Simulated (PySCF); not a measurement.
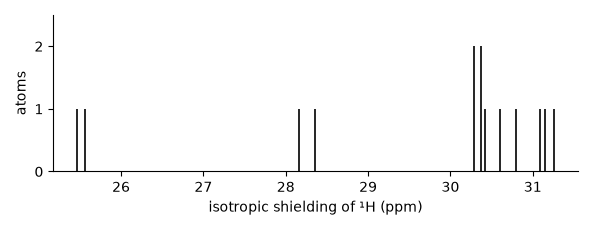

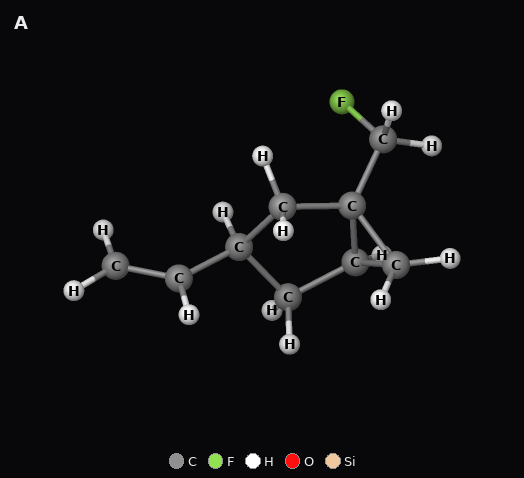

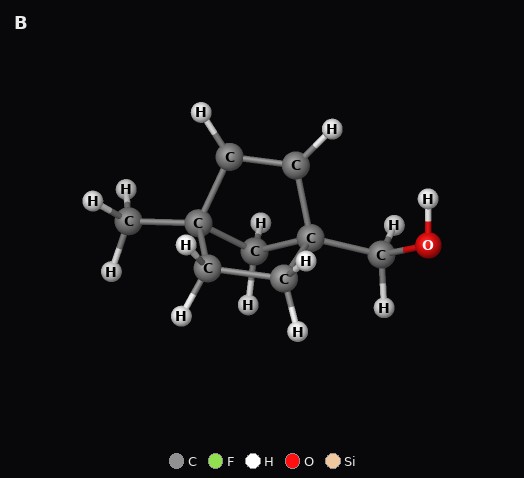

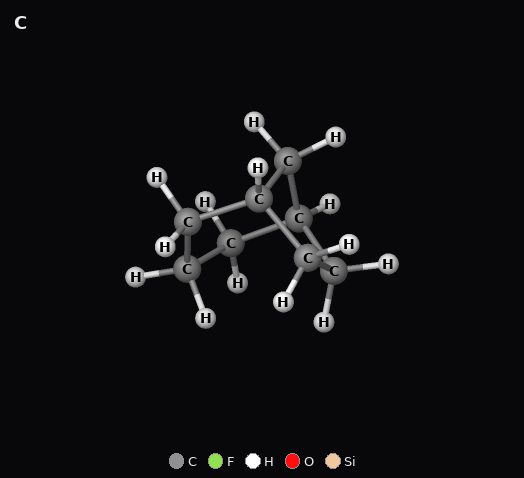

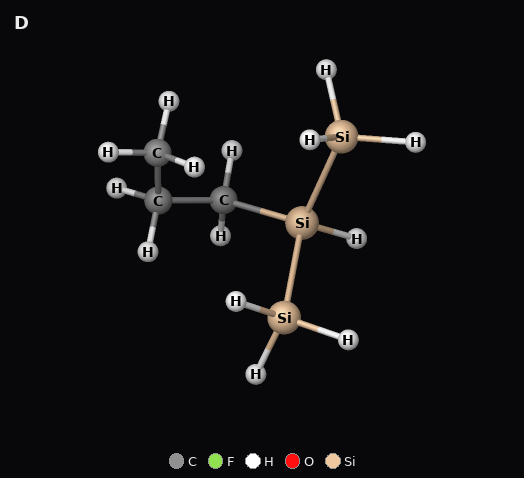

The sticks are computed shieldings of one of the molecules, for one fixed geometry (PBE0-D3(BJ)/def2-SVP) with near-equal lines merged to their mean. Low shielding means a high chemical shift. Method: GIAO HF/pcSseg-1 NMR shielding, non-relativistic, gas phase (PySCF 2.14.0).

**Which molecule gives this pattern?**

B, `C[C@@]12C=C[C@@](CO)(CC1)C2`. Its 14 H atoms give lines at 25.47, 25.56, 28.16, 28.36, 30.29 (2 atoms), 30.37 (2 atoms), 30.42, 30.60, 30.79, 31.08, 31.15, 31.25 ppm.

Cost: 4 timed runs behind this (HF/pcSseg-1 NMR shielding; inputs of 20 to 24 atoms) needed 15 to 29 s of wall time each, on one thread (processor not recorded).
